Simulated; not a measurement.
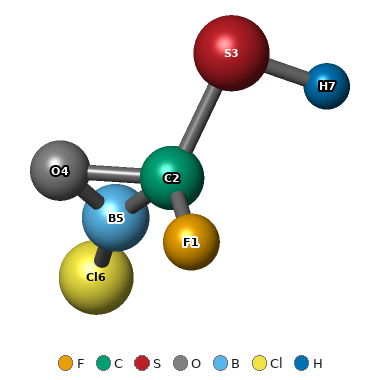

The system is CHBClFOS (SMILES FC1(S)OB1Cl) with the probe H2; the picture shows it without the atoms that are moved over the map. The probe is moved over a plane parallel to the molecule's main plane, 3.70 Å above it. Coordinates scanned: (1) x of the probe's H atom; (2) y of the probe's H atom. Nothing is relaxed (molecule and probe rigid, the probe upright with H nearest the plane). Grid: 15 × 11 points. Energies: kJ/mol, counted from the lowest grid point. Level of theory: RKS B3LYP-D4/def2-SVPD.

Range: x of the probe's H atom from −4.13 to 4.13 Å; y of the probe's H atom from −2.95 to 2.95 Å.

What landscape does the calculation give?

Answer. The lowest grid point is at x of the probe's H atom = 1.18 Å, y of the probe's H atom = 0.59 Å. It is the only kind of minimum in the scanned range. The highest grid point, x of the probe's H atom = −4.13 Å, y of the probe's H atom = 2.95 Å, lies 1.79 kJ/mol above the lowest. Fitted over the points near the minimum, the curvatures are about 0.0041 and 0.012 eV/Å² along the soft and the stiff direction.

```csv
"y of the probe's H atom ↓, x of the probe's H atom →",−4.13,−3.54,−2.95,−2.36,−1.77,−1.18,−0.59,0.00,0.59,1.18,1.77,2.36,2.95,3.54,4.13
2.95,1.79,1.72,1.66,1.62,1.59,1.54,1.46,1.36,1.28,1.26,1.30,1.41,1.54,1.67,1.79
2.36,1.65,1.52,1.41,1.35,1.34,1.31,1.23,1.07,0.93,0.89,0.97,1.14,1.34,1.52,1.68
1.77,1.45,1.24,1.08,1.01,1.01,1.02,0.96,0.78,0.58,0.51,0.61,0.84,1.12,1.36,1.57
1.18,1.25,0.99,0.81,0.71,0.69,0.71,0.68,0.51,0.29,0.19,0.31,0.55,0.86,1.18,1.45
0.59,1.10,0.85,0.66,0.53,0.48,0.45,0.42,0.28,0.08,0.00,0.13,0.35,0.63,0.98,1.32
0.00,1.04,0.81,0.61,0.44,0.35,0.31,0.25,0.14,0.02,0.08,0.32,0.47,0.57,0.83,1.21
−0.59,1.05,0.82,0.63,0.45,0.37,0.33,0.27,0.17,0.19,0.50,0.92,0.98,0.75,0.81,1.15
−1.18,1.13,0.89,0.71,0.57,0.51,0.51,0.45,0.33,0.41,0.89,1.39,1.35,0.93,0.87,1.16
−1.77,1.30,1.06,0.88,0.77,0.75,0.78,0.71,0.52,0.49,0.85,1.24,1.14,0.90,0.94,1.24
−2.36,1.51,1.32,1.17,1.09,1.08,1.09,1.00,0.76,0.59,0.67,0.85,0.88,0.89,1.09,1.38
−2.95,1.69,1.58,1.48,1.42,1.40,1.37,1.27,1.07,0.88,0.81,0.86,0.95,1.10,1.33,1.56
```

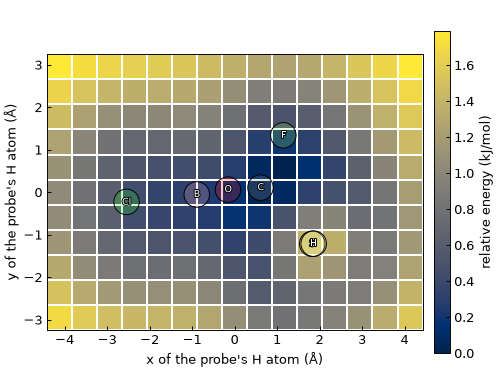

The picture shows one coloured cell a grid point, labelled circles for the molecule's atoms, projected on the plane.

The whole map (165 points run) took 13 min on 1 thread of AMD EPYC 9R45 96-Core Processor (Zen 5) (shared host).
